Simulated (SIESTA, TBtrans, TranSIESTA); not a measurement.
# Green-function transport: 3 atomic layers of Ge(001) between CoSi2(001) leads (relaxed at zero bias, lead layers held), part 3 of 3

A study of how the conductance of 3 atomic layers of Ge(001) between CoSi2(001) leads (relaxed at zero bias, lead layers held) changes with the level of theory. The current runs along the third cell vector; the first and last atoms are layers of the leads.

SIESTA 5.4.2, TranSIESTA 5.4.2 and TBtrans 5.4.2; PBE, numerical atomic orbitals (DZP), PseudoDojo norm-conserving files converted to PSML; other levels are named step by step (the session's first sound run).

So far, conductance (G₀): step 5 (T(E) at 0 V) 0.488. Also open channels of the lead: step 5 1.54.

## (7) T(E) at 0 V, case periodic cell

This step: PBE, numerical atomic orbitals (DZP), PseudoDojo norm-conserving files converted to PSML; Hamiltonian of the periodic cell between leads' self-energies (TBtrans 5.4.2).

The input, TBT.fdf:

```
TS.Voltage 0 eV
TBT.HS DEV.TSHS
%block TBT.k
  14 0 0 0.0
  0 14 0 0.0
  0 0 1 0.0
%endblock TBT.k
%block TBT.Contour.line
  from -0.62 eV to 0.62 eV
  delta 0.04 eV
  method mid-rule
%endblock TBT.Contour.line
TBT.T.Bulk true
TBT.DOS.Gf true
TBT.T.Eig 0
TBT.Elecs.Eta 0.0001 eV
%include DEV.fdf
```

Started as:

```bash
$ OMP_NUM_THREADS=1 mpirun -n 4 tbtrans TBT.fdf > periodic.tbt0.out
```

What it wrote:

```text
[set-up: chosen lines alone; mixer, timer, moment and ruler lines and repeats of a warning are left out throughout]
                           *  WELCOME TO TBtrans  *
reinit: Reading from file TBT.fdf
reinit: System Label: DEV
tbt: Number of transport k-points = 100
tbt: Electronic temperature (reference)             =  300.0000 K
tbt: No applied bias
tbt:           >> Electrodes <<
tbt: >> Left
tbt:   Chemical shift                               =    0.000000 eV
tbt:   Electronic temperature                       =  300.000000 K
[...]
tbt:   Electronic temperature                       =  300.000000 K
tbt:   Electrode self-energy imaginary Eta          =  0.1000E-03 eV
ts:              >> TBtrans contour <<
 Left principal cell is perfect!
 Right principal cell is perfect!
Region (17): [A]-device
  [ 13 -- 29 ]
  [ 1 -- 12 ]
  [ 13 -- 19 ]
  [ 30 -- 41 ]
  [ 21 -- 29 ]
Region (3): [TRI] device region
tbt: [memory] sum of electrode and sparse: 26.712 MB
tbt: Estimated file size of DEV.TBT.nc: 7.378 MB
[...]
Currents (ensure entire Fermi function window):
Left -> Right, V [V] / I [A]:  0.00000     V /  0.00000     A
Left -> Right, V [V] / P [W]:  0.00000     V /  0.00000     W
```

The job ended after 6.8 min (4 MPI ranks of Arm Neoverse V1, shared host; peak memory 0.29 GiB).

One spin. Transmission against energy, zero at the Fermi level:

```tsv
energy (eV)	transmission
-0.600	0.485
-0.480	0.569
-0.400	0.573
-0.320	0.558
-0.200	0.480
-0.080	0.461
0.000	0.468
0.080	0.501
0.200	0.467
0.320	0.447
0.480	0.392
0.560	0.403
0.600	0.364
```

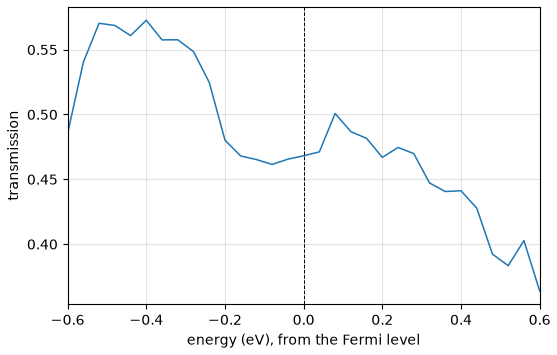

Transmission against energy.

The conductance is 0.470 G0, 3.6 % under that of the case PBE, DZP. Per area that is a resistance of 0.00400 Ω µm², or 2.78 fΩ m² once the contact resistance of the lead's 1.539 channels (thermal mean) is taken off.

## (8) The junction at zero bias, case basis SZP, periodic cell

This step: PBE, numerical atomic orbitals (SZP), PseudoDojo norm-conserving files converted to PSML; periodic run of the junction (SIESTA 5.4.2).

Changed here: basis SZP, periodic cell. A smaller basis is cheaper as a rule and a larger one more complete; the conductance shows what that is worth. The electrode was run again at this level first.

The input, DEV.fdf:

```
SystemLabel DEV
NumberOfAtoms 41
NumberOfSpecies 3
%block ChemicalSpeciesLabel
  1 27 Co
  2 14 Si
  3 32 Ge
%endblock ChemicalSpeciesLabel
LatticeConstant 1.0 Ang
%block LatticeVectors
  3.818377 0.000000 0.000000
  0.000000 3.818377 0.000000
  0.000000 0.000000 38.342000
%endblock LatticeVectors
AtomicCoordinatesFormat Ang
%block AtomicCoordinatesAndAtomicSpecies
  0.000000 0.000000 0.675000 1
  1.909188 0.000000 2.025000 2
  0.000000 1.909188 2.025000 2
  1.909188 1.909188 3.375000 1
  1.909188 0.000000 4.725000 2
  0.000000 1.909188 4.725000 2
  0.000000 0.000000 6.075000 1
  1.909188 0.000000 7.425000 2
  0.000000 1.909188 7.425000 2
  1.909188 1.909188 8.775000 1
  1.909188 0.000000 10.125000 2
  0.000000 1.909188 10.125000 2
  -0.000000 -0.000000 11.422092 1
  1.909188 -0.000000 12.656108 2
  -0.000000 1.909188 12.679034 2
  1.909189 1.909189 14.043621 1
  1.909188 -0.000000 15.153031 2
  -0.000000 1.909188 15.305449 2
  -0.000001 -0.000000 16.914918 3
  1.909188 -0.000000 18.499307 3
  1.909187 1.909188 20.085656 3
  1.909189 -0.000000 21.861045 2
  -0.000001 1.909188 21.701229 2
  -0.000000 -0.000000 22.969974 1
  1.909189 -0.000000 24.378204 2
  0.000000 1.909188 24.352651 2
  1.909189 1.909188 25.618774 1
  1.909189 -0.000000 26.954309 2
  0.000000 1.909188 26.939335 2
  0.000000 0.000000 28.217000 1
  1.909188 0.000000 29.567000 2
  0.000000 1.909188 29.567000 2
  1.909188 1.909188 30.917000 1
  1.909188 0.000000 32.267000 2
  0.000000 1.909188 32.267000 2
  0.000000 0.000000 33.617000 1
  1.909188 0.000000 34.967000 2
  0.000000 1.909188 34.967000 2
  1.909188 1.909188 36.317000 1
  1.909188 0.000000 37.667000 2
  0.000000 1.909188 37.667000 2
%endblock AtomicCoordinatesAndAtomicSpecies
XC.Functional GGA
XC.Authors PBE
PAO.BasisSize SZP
PAO.EnergyShift 0.01 Ry
PAO.SplitNorm 0.15
Mesh.Cutoff 300 Ry
ElectronicTemperature 300 K
Spin non-polarized
MaxSCFIterations 200
SCF.MustConverge true
SCF.DM.Tolerance 0.0001
SCF.H.Tolerance 0.001 eV
SCF.Mixer.Method Pulay
SCF.Mixer.Weight 0.05
SCF.Mixer.History 10
WriteMullikenPop 1
%block kgrid.MonkhorstPack
  8 0 0 0.0
  0 8 0 0.0
  0 0 2 0.0
%endblock kgrid.MonkhorstPack
%block TS.Elecs
  Left
  Right
%endblock TS.Elecs
%block TS.Elec.Left
  HS ELEC.TSHS
  DM-init bulk
  chemical-potential Left
  semi-inf-direction -A3
  electrode-position 1
  bulk true
  Eta 0.0001 eV
  Out-of-core true
  tbt.Out-of-core false
%endblock TS.Elec.Left
%block TS.Elec.Right
  HS ELEC.TSHS
  DM-init bulk
  chemical-potential Right
  semi-inf-direction +A3
  electrode-position end -1
  bulk true
  Eta 0.0001 eV
  Out-of-core true
  tbt.Out-of-core false
%endblock TS.Elec.Right
%block TS.ChemPots
  Left
  Right
%endblock TS.ChemPots
%block TS.ChemPot.Left
  mu V/2
  contour.eq
    begin
      C-Left
      T-Left
    end
%endblock TS.ChemPot.Left
%block TS.Contour.C-Left
  part circle
  from -120.0 eV + V/2 to -10 kT + V/2
  points 40
  method g-legendre
%endblock TS.Contour.C-Left
%block TS.Contour.T-Left
  part tail
  from prev to inf
  points 10
  method g-fermi
%endblock TS.Contour.T-Left
%block TS.ChemPot.Right
  mu -V/2
  contour.eq
    begin
      C-Right
      T-Right
    end
%endblock TS.ChemPot.Right
%block TS.Contour.C-Right
  part circle
  from -120.0 eV - V/2 to -10 kT - V/2
  points 40
  method g-legendre
%endblock TS.Contour.C-Right
%block TS.Contour.T-Right
  part tail
  from prev to inf
  points 10
  method g-fermi
%endblock TS.Contour.T-Right
TS.Elecs.Neglect.Principal true
TS.Contours.Eq.Pole 2.5 eV
%block TS.Contours.nEq
  neq
%endblock TS.Contours.nEq
%block TS.Contour.nEq.neq
  part line
  from -|V|/2 - 5 kT to |V|/2 + 5 kT
  delta 0.02 eV
  method mid-rule
%endblock TS.Contour.nEq.neq
Diag.ParallelOverK true
SaveElectrostaticPotential true
DM.UseSaveDM true
SolutionMethod diagon
TS.HS.Save true
```

Started as:

```bash
$ OMP_NUM_THREADS=1 mpirun -n 4 siesta DEV.fdf > szp.scf0.out
```

What it wrote:

```text
[...]
initatomlists: Number of atoms, orbitals, and projectors:     41   432   738
siesta: k-grid: Number of k-points = 77
Attempting to read DM from file... Failed...
InitMesh: MESH = 40 x 40 x 400 = 640000
[...]
iscf     Eharris(eV)        E_KS(eV)     FreeEng(eV)     dDmax    Ef(eV) dHmax(eV)
[...]
scf:   24   -60241.205278   -60241.205279   -60241.239089  0.000030 -4.466700  0.002597
   scf:   25   -60241.205277   -60241.205278   -60241.239089  0.000014 -4.466701  0.002948
   scf:   26   -60241.205277   -60241.205277   -60241.239089  0.000023 -4.466703  0.001629
   scf:   27   -60241.205276   -60241.205277   -60241.239089  0.000017 -4.466705  0.000486
[...]
SCF Convergence by DM+H criterion
max |DM_out - DM_in|         :     0.0000166555
max |H_out - H_in|      (eV) :     0.0004864363
SCF cycle converged after 27 iterations
siesta:         Total =  -60241.205277
siesta:         Fermi =      -4.466705
Job completed
```

Elapsed: 4 min, on 4 MPI ranks; peak memory 1.4 GiB.

Counted from each run's Fermi level, the end layer's on-site energies lie 0.064 eV from those of the bulk electrode, a step that scatters a little. The largest force on an atom between the electrode layers is 0.50 eV/Å.

## (9) T(E) at 0 V, case basis SZP, periodic cell

This step: PBE, numerical atomic orbitals (SZP), PseudoDojo norm-conserving files converted to PSML; Hamiltonian of the periodic cell between leads' self-energies (TBtrans 5.4.2).

TBT.fdf is that of step 7.

Started as:

```bash
$ OMP_NUM_THREADS=1 mpirun -n 4 tbtrans TBT.fdf > szp.tbt0.out
```

What it wrote:

```text
[set-up: chosen lines alone; mixer, timer, moment and ruler lines and repeats of a warning are left out throughout]
                           *  WELCOME TO TBtrans  *
reinit: Reading from file TBT.fdf
reinit: System Label: DEV
tbt: Number of transport k-points = 100
tbt: Electronic temperature (reference)             =  300.0000 K
tbt: No applied bias
tbt:           >> Electrodes <<
tbt: >> Left
tbt:   Chemical shift                               =    0.000000 eV
tbt:   Electronic temperature                       =  300.000000 K
[...]
tbt:   Electronic temperature                       =  300.000000 K
tbt:   Electrode self-energy imaginary Eta          =  0.1000E-03 eV
ts:              >> TBtrans contour <<
 Left principal cell is perfect!
 Right principal cell is perfect!
Region (17): [A]-device
  [ 13 -- 29 ]
  [ 1 -- 12 ]
  [ 13 -- 19 ]
  [ 30 -- 41 ]
  [ 21 -- 29 ]
Region (3): [TRI] device region
tbt: [memory] sum of electrode and sparse: 17.536 MB
tbt: Estimated file size of DEV.TBT.nc: 5.153 MB
[...]
Currents (ensure entire Fermi function window):
Left -> Right, V [V] / I [A]:  0.00000     V /  0.00000     A
Left -> Right, V [V] / P [W]:  0.00000     V /  0.00000     W
```

Elapsed: 2.4 min, on 4 MPI ranks; peak memory 0.25 GiB.

One spin. Transmission against energy, zero at the Fermi level:

```tsv
energy (eV)	transmission
-0.600	0.462
-0.520	0.527
-0.440	0.559
-0.400	0.565
-0.320	0.540
-0.240	0.522
-0.160	0.461
-0.120	0.463
-0.040	0.456
0.000	0.459
0.040	0.465
0.120	0.456
0.160	0.455
0.240	0.438
0.320	0.427
0.400	0.419
0.440	0.407
0.520	0.361
0.560	0.381
0.600	0.345
```

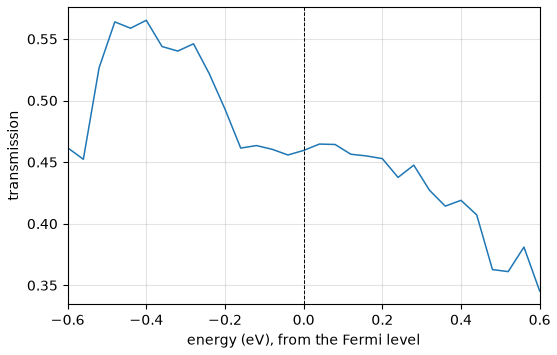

Transmission, plotted against energy.

The conductance is 0.460 G0, 5.7 % under that of the case PBE, DZP. Per area that is a resistance of 0.00409 Ω µm², or 2.84 fΩ m² once the contact resistance of the lead's 1.511 channels (thermal mean) is taken off.

## (10) The junction at zero bias, case functional LDA, periodic cell

This step: LDA, numerical atomic orbitals (DZP), PseudoDojo norm-conserving files converted to PSML; periodic run of the junction (SIESTA 5.4.2).

Changed here: functional LDA, periodic cell. The functional moves the levels of the channel against the Fermi level. The electrode was run again at this level first.

Changes to DEV.fdf since step 8:

```diff
@@ -58,5 +58,5 @@
 %endblock AtomicCoordinatesAndAtomicSpecies
-XC.Functional GGA
-XC.Authors PBE
-PAO.BasisSize SZP
+XC.Functional LDA
+XC.Authors PW92
+PAO.BasisSize DZP
 PAO.EnergyShift 0.01 Ry
```

Started as:

```bash
$ OMP_NUM_THREADS=1 mpirun -n 4 siesta DEV.fdf > lda.scf0.out
```

What it wrote:

```text
[...]
initatomlists: Number of atoms, orbitals, and projectors:     41   620   738
siesta: k-grid: Number of k-points = 77
Attempting to read DM from file... Failed...
InitMesh: MESH = 40 x 40 x 400 = 640000
[...]
iscf     Eharris(eV)        E_KS(eV)     FreeEng(eV)     dDmax    Ef(eV) dHmax(eV)
[...]
scf:   25   -60205.505550   -60205.505550   -60205.538059  0.000062 -4.773787  0.004389
   scf:   26   -60205.505550   -60205.505550   -60205.538059  0.000092 -4.773781  0.003148
   scf:   27   -60205.505551   -60205.505551   -60205.538060  0.000103 -4.773777  0.001780
   scf:   28   -60205.505552   -60205.505551   -60205.538060  0.000055 -4.773782  0.000720
[...]
SCF Convergence by DM+H criterion
max |DM_out - DM_in|         :     0.0000552872
max |H_out - H_in|      (eV) :     0.0007195041
SCF cycle converged after 28 iterations
siesta:         Total =  -60205.505551
siesta:         Fermi =      -4.773782
Job completed
```

Wall time 10 min (4 MPI ranks); peak memory 1.7 GiB.

Counted from each run's Fermi level, the end layer's on-site energies lie 0.058 eV from those of the bulk electrode, a step that scatters a little. The largest force on an atom between the electrode layers is 0.32 eV/Å.

## (11) T(E) at 0 V, case functional LDA, periodic cell

This step: LDA, numerical atomic orbitals (DZP), PseudoDojo norm-conserving files converted to PSML; Hamiltonian of the periodic cell between leads' self-energies (TBtrans 5.4.2).

TBT.fdf is that of step 9.

Started as:

```bash
$ OMP_NUM_THREADS=1 mpirun -n 4 tbtrans TBT.fdf > lda.tbt0.out
```

What it wrote:

```text
[set-up: chosen lines alone; mixer, timer, moment and ruler lines and repeats of a warning are left out throughout]
                           *  WELCOME TO TBtrans  *
reinit: Reading from file TBT.fdf
reinit: System Label: DEV
tbt: Number of transport k-points = 100
tbt: Electronic temperature (reference)             =  300.0000 K
tbt: No applied bias
tbt:           >> Electrodes <<
tbt: >> Left
tbt:   Chemical shift                               =    0.000000 eV
tbt:   Electronic temperature                       =  300.000000 K
[...]
tbt:   Electronic temperature                       =  300.000000 K
tbt:   Electrode self-energy imaginary Eta          =  0.1000E-03 eV
ts:              >> TBtrans contour <<
 Left principal cell is perfect!
 Right principal cell is perfect!
Region (17): [A]-device
  [ 13 -- 29 ]
  [ 1 -- 12 ]
  [ 13 -- 19 ]
  [ 30 -- 41 ]
  [ 21 -- 29 ]
Region (3): [TRI] device region
tbt: [memory] sum of electrode and sparse: 26.629 MB
tbt: Estimated file size of DEV.TBT.nc: 7.378 MB
[...]
Currents (ensure entire Fermi function window):
Left -> Right, V [V] / I [A]:  0.00000     V /  0.00000     A
Left -> Right, V [V] / P [W]:  0.00000     V /  0.00000     W
```

Elapsed: 7 min, on 4 MPI ranks; peak memory 0.29 GiB.

One spin. Transmission against energy, zero at the Fermi level:

```tsv
energy (eV)	transmission
-0.600	0.492
-0.520	0.583
-0.400	0.586
-0.320	0.569
-0.240	0.532
-0.120	0.476
-0.040	0.477
0.000	0.477
0.040	0.487
0.080	0.509
0.120	0.497
0.240	0.484
0.280	0.491
0.320	0.457
0.400	0.448
0.520	0.407
0.600	0.366
```

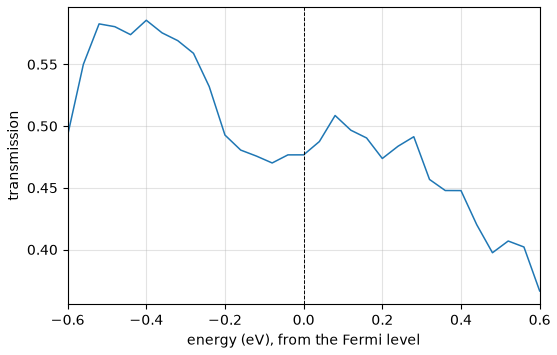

Transmission against energy.

The conductance is 0.481 G0, 1.3 % under that of the case PBE, DZP. Per area that is a resistance of 0.00391 Ω µm², or 2.70 fΩ m² once the contact resistance of the lead's 1.551 channels (thermal mean) is taken off.

## (12) The junction at zero bias

This step: PBE, numerical atomic orbitals (DZP), PseudoDojo norm-conserving files converted to PSML; periodic run of the junction (SIESTA 5.4.2).

 The transverse mesh named in this case acts in the transmission step alone.

Changes to DEV.fdf since step 10:

```diff
@@ -58,4 +58,4 @@
 %endblock AtomicCoordinatesAndAtomicSpecies
-XC.Functional LDA
-XC.Authors PW92
+XC.Functional GGA
+XC.Authors PBE
 PAO.BasisSize DZP
```

Started as:

```bash
$ OMP_NUM_THREADS=1 mpirun -n 4 siesta DEV.fdf > dense.scf0.out
```

What it wrote:

```text
[...]
initatomlists: Number of atoms, orbitals, and projectors:     41   620   738
siesta: k-grid: Number of k-points = 77
Attempting to read DM from file... Failed...
InitMesh: MESH = 40 x 40 x 400 = 640000
[...]
iscf     Eharris(eV)        E_KS(eV)     FreeEng(eV)     dDmax    Ef(eV) dHmax(eV)
[...]
scf:   27   -60251.780322   -60251.780320   -60251.813098  0.000121 -4.519694  0.001215
   scf:   28   -60251.780321   -60251.780321   -60251.813098  0.000030 -4.519674  0.001331
   scf:   29   -60251.780321   -60251.780321   -60251.813099  0.000028 -4.519654  0.001167
   scf:   30   -60251.780321   -60251.780321   -60251.813099  0.000017 -4.519644  0.000816
[...]
SCF Convergence by DM+H criterion
max |DM_out - DM_in|         :     0.0000165891
max |H_out - H_in|      (eV) :     0.0008160939
SCF cycle converged after 30 iterations
siesta:         Total =  -60251.780321
siesta:         Fermi =      -4.519644
Job completed
```

The job ended after 11 min (4 MPI ranks; peak memory 1.7 GiB).

Counted from each run's Fermi level, the end layer's on-site energies lie 0.059 eV from those of the bulk electrode, a step that scatters a little.

## (13) T(E) at 0 V (run 2)

This step: PBE, numerical atomic orbitals (DZP), PseudoDojo norm-conserving files converted to PSML; Hamiltonian of the periodic cell between leads' self-energies (TBtrans 5.4.2).

Changes to TBT.fdf since step 11:

```diff
@@ -3,4 +3,4 @@
 %block TBT.k
-  14 0 0 0.0
-  0 14 0 0.0
+  28 0 0 0.0
+  0 28 0 0.0
   0 0 1 0.0
```

Started as:

```bash
$ OMP_NUM_THREADS=1 mpirun -n 4 tbtrans TBT.fdf > dense.tbt0.out
```

What it wrote:

```text
[set-up: chosen lines alone; mixer, timer, moment and ruler lines and repeats of a warning are left out throughout]
                           *  WELCOME TO TBtrans  *
reinit: Reading from file TBT.fdf
reinit: System Label: DEV
tbt: Number of transport k-points = 394
tbt: Electronic temperature (reference)             =  300.0000 K
tbt: No applied bias
tbt:           >> Electrodes <<
tbt: >> Left
tbt:   Chemical shift                               =    0.000000 eV
tbt:   Electronic temperature                       =  300.000000 K
[...]
tbt:   Electronic temperature                       =  300.000000 K
tbt:   Electrode self-energy imaginary Eta          =  0.1000E-03 eV
ts:              >> TBtrans contour <<
 Left principal cell is perfect!
 Right principal cell is perfect!
Region (17): [A]-device
  [ 13 -- 29 ]
  [ 1 -- 12 ]
  [ 13 -- 19 ]
  [ 30 -- 41 ]
  [ 21 -- 29 ]
Region (3): [TRI] device region
tbt: [memory] sum of electrode and sparse: 26.712 MB
tbt: Estimated file size of DEV.TBT.nc: 29.047 MB
[...]
Currents (ensure entire Fermi function window):
Left -> Right, V [V] / I [A]:  0.00000     V /  0.00000     A
Left -> Right, V [V] / P [W]:  0.00000     V /  0.00000     W
```

The job ended after 28 min (4 MPI ranks; peak memory 0.3 GiB).

One spin. The transmission by energy, zero at the Fermi level:

```tsv
energy (eV)	transmission
-0.600	0.515
-0.520	0.587
-0.480	0.575
-0.320	0.537
-0.200	0.490
-0.080	0.489
0.000	0.463
0.080	0.483
0.120	0.483
0.200	0.462
0.320	0.445
0.480	0.390
0.600	0.374
```

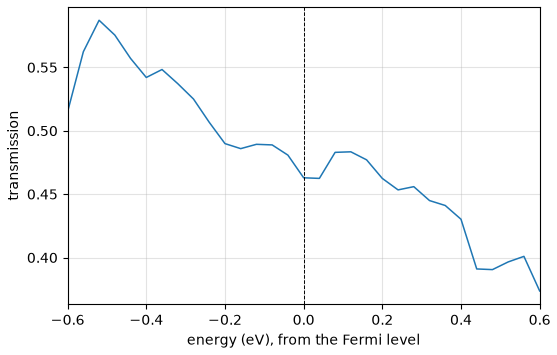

Transmission, plotted against energy.

The conductance is 0.471 G0, 3.4 % under that of the case PBE, DZP. Per area that is a resistance of 0.00399 Ω µm², or 2.73 fΩ m² once the contact resistance of the lead's 1.488 channels (thermal mean) is taken off.

## (14) The ladder of levels

This step: transmission of one junction over levels of basis, functional and code, with cost (SIESTA post-processed).

The levels are set side by side. They share one geometry, unless a row names other leads, so they differ by the settings that each row names.

Times from shared hosts. Ladder, by row:

```tsv
level	program	T at E_F, sum over listed spins	conductance (G0)	r.m.s. of T(E) from the first row	core-minutes, all zero-bias steps
PBE, DZP	TBtrans	0.4895	0.4879	0	116.7
periodic cell	TBtrans	0.4682	0.4705	0.0216	72.43
basis SZP, periodic cell	TBtrans	0.4595	0.4603	0.03827	27.56
functional LDA, periodic cell	TBtrans	0.4767	0.4814	0.01766	71.33
periodic cell, transverse k mesh 28×28	TBtrans	0.4629	0.4712	0.02741	158.2
```

1e-10 stands for smaller values and for energies where a level's lead has no channel. Table of transmission by energy, zero at the Fermi level:

```tsv
energy (eV)	PBE, DZP	periodic cell	basis SZP, periodic cell	functional LDA, periodic cell	periodic cell, transverse k mesh …
-0.600	0.501	0.485	0.462	0.492	0.515
-0.440	0.558	0.561	0.559	0.574	0.557
-0.360	0.573	0.558	0.544	0.576	0.548
-0.280	0.558	0.548	0.546	0.559	0.525
-0.160	0.504	0.468	0.461	0.481	0.486
0.000	0.489	0.468	0.459	0.477	0.463
0.120	0.520	0.487	0.456	0.497	0.483
0.160	0.503	0.482	0.455	0.490	0.477
0.280	0.486	0.470	0.448	0.491	0.456
0.440	0.450	0.428	0.407	0.420	0.391
0.600	0.393	0.364	0.345	0.366	0.374
```

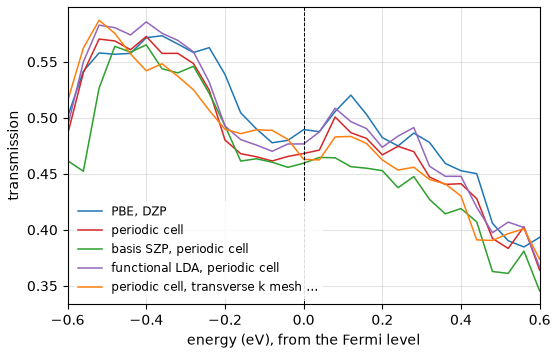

Transmission, plotted against energy.

## (15) What came out

- conductance, PBE, DZP: 0.488 G₀
- conductance, periodic cell: 0.470 G₀
- conductance, basis SZP, periodic cell: 0.460 G₀
- conductance, functional LDA, periodic cell: 0.481 G₀
- conductance, periodic cell, transverse k mesh 28×28: 0.471 G₀
- largest force component left on a free atom in the relaxation shown, at its settings: 0.0579 eV/Å

What this shows: The conductance is 0.488 G0 by PBE, DZP and spans 0.460 (basis SZP, periodic cell) to 0.488 G0 (PBE, DZP) over the 5 levels of the ladder counted here; side tests aren't counted. So the choice hardly matters here. In the case PBE, DZP the junction passes 32 % of what the lead's channels allow. Among rungs that give a conductance the cost spans 28 to 158 core-minutes on shared hosts, where costs within about 30 % count as alike and the number of cycles enters too; among the ladder's rungs the cheapest within 10 % of the conductance by PBE, DZP is basis SZP, periodic cell, a match at the Fermi level that need not hold over the whole curve. T(E) is not on one transverse mesh throughout (14×14 and 28×28), so differences between cases hold the meshes' errors too. TranSIESTA warns that the electrodes have fewer than the 20 k-points along the current that it recommends. The first level has open boundaries; rungs on a periodic cell are best compared with each other, since against an open run the change of boundary enters too. The film is strained to the lead's lattice, with one termination and registry. Of the session's 17 records, 4 are not shown: repeated electrode runs and relaxations, cycles of the same form as earlier ones, some side tests of settings, or summaries that rest on unsound runs.

[Logs are printed without paths, hosts, clocks, repeated set-up lines and the standing remarks that a program may print on its own settings, such as how far it seeks lower states.]

[Hosts, paths, dates, database ids (printed as entryN), source tags and the programs' standing remarks are cut or masked in the printed files.]

[The hand estimate by Mott's formula is printed only where it lies within 25 % of the full integral.]
